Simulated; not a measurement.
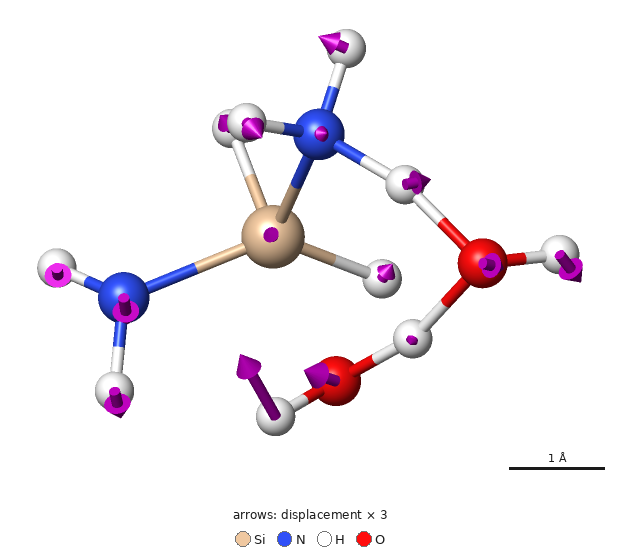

A constrained relaxation of SiN2H10O2. The starting structure is drawn; purple arrows show the displacements, magnified 3 times. The two geometries are superimposed by the best rigid fit.

Style: ball-and-stick. Shown at a tilt.

The reaction that was planned forms Si1–O7, H6–O9, N2–H8 and breaks Si1–N2, H6–O7, H8–O9 (atoms numbered from 1 in input order).

Method: RKS PBE0-D4/def2-SVP. Set-up: held fixed: the distance between atoms 1 (Si) and 7 (O), the distance between atoms 6 (H) and 9 (O), the distance between atoms 2 (N) and 8 (H), the distance between atoms 1 (Si) and 2 (N), the distance between atoms 6 (H) and 7 (O), the distance between atoms 8 (H) and 9 (O), counting from 1; force threshold 0.04 eV/Å; at most 150 steps.

Describe the change and its energy.

An H atom moves most after the best rigid fit: 0.33 Å. Largest moves by element: H 0.33 Å, O 0.17 Å, N 0.17 Å, Si 0.05 Å. Among the contacts that change: H–Si 1.462 → 1.495 Å, H–Si 1.510 → 1.532 Å, H–N 1.010 → 1.021 Å, H–O 0.958 → 0.965 Å. Bond angles that change, for instance: N–Si–N 110.4° → 118.8°, H–Si–N 133.7° → 129.1°, H–N–H 109.8° → 114.1°. Over 5 geometry steps the energy falls by 0.102 eV. The largest force component left free by the constraints goes from 0.58 to 0.035 eV/Å. Cost: 28 s on 8 threads of Intel Xeon @ 2.50GHz (shared host).
